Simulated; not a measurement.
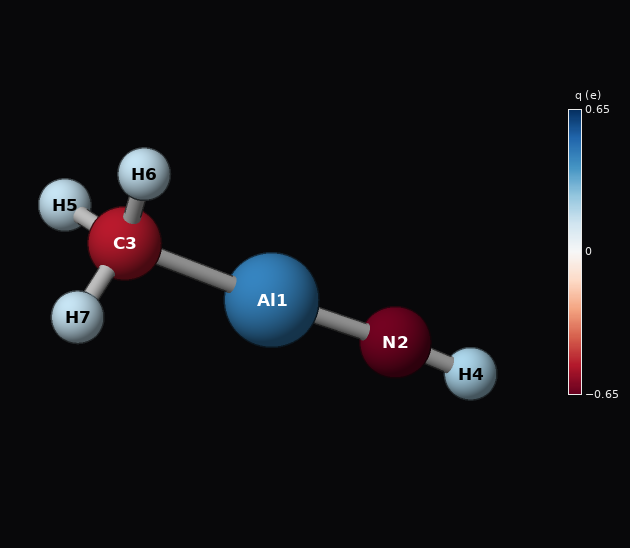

Atoms are coloured by their Mulliken charges. The geometry was computed by an optimisation with PBE0-D4/def2-TZVP. Level of theory: RKS PBE0-D4/def2-TZVP.

Give the Mulliken charges atom by atom.

| atom | value (e) |
| --- | --- |
| Al1 | 0.44 |
| N2 | −0.63 |
| C3 | −0.52 |
| H4 | 0.21 |
| H5 | 0.16 |
| H6 | 0.16 |
| H7 | 0.16 |

Mulliken values depend strongly on the basis set and can even reverse the polarity of a bond.

Run time: the PBE0-D4/def2-TZVP relaxation behind this (7 atoms in its input) took 33 s of wall time on 4 threads of Intel Xeon at 2.5 GHz. The host was shared with other jobs. The program was a development build.
